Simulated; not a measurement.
```xyz
2
charge 0, multiplicity 2
C     0.0000    0.0000   -0.9841
P     0.0000    0.0000    0.9841
```

Geometry: a fixed input geometry, not necessarily a minimum.

Describe the molecule in this file.

It has 2 atoms: 1 carbon and 1 phosphorus (CP). It is an open-shell species.

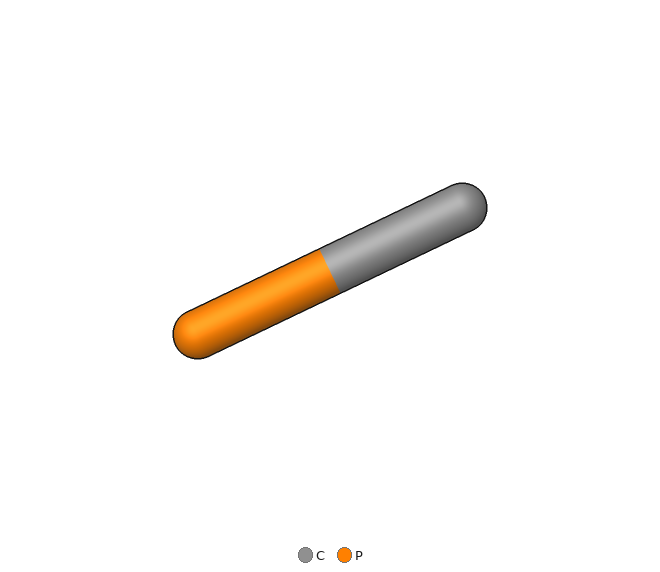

Figure made from data computed with an electronic-structure code.
